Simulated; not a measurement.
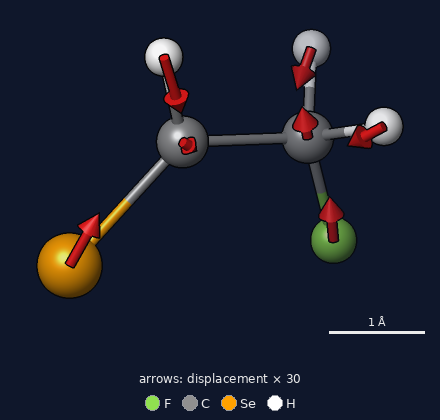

A relaxation of C$_{2}$H$_{3}$FSe. The starting structure is drawn; red arrows show the displacements, magnified 30 times. The two geometries are superimposed by the best rigid fit.

Style: ball-and-stick. Shown at a tilt.

The start comes from PBE-D4/def2-SVP.

These are results of an electronic-structure code, RKS PBE0-D4/def2-TZVP, not measurements. Settings: force threshold 0.005 eV/Å; at most 150 steps.

### Describe the change and its energy.

After 4 geometry steps the energy has fallen by 0.79 kcal/mol. Largest force component: 0.65 eV/Å at the start, 0.0015 eV/Å at the end. The atom that moves furthest after the best rigid fit is an H atom (0.026 Å). By element the largest moves are H 0.026 Å, Se 0.022 Å, F 0.019 Å, C 0.014 Å. Among the contacts that change: C–H 1.121 → 1.100 Å, C–Se 1.766 → 1.745 Å, C–C 1.492 → 1.480 Å, C–F 1.367 → 1.362 Å.

Cost: a run of the PBE0-D4/def2-TZVP relaxation behind this (7 atoms in its input) needed 22 s of wall time on 2 threads of Arm Neoverse V1. The host was shared, and the program was a development build.
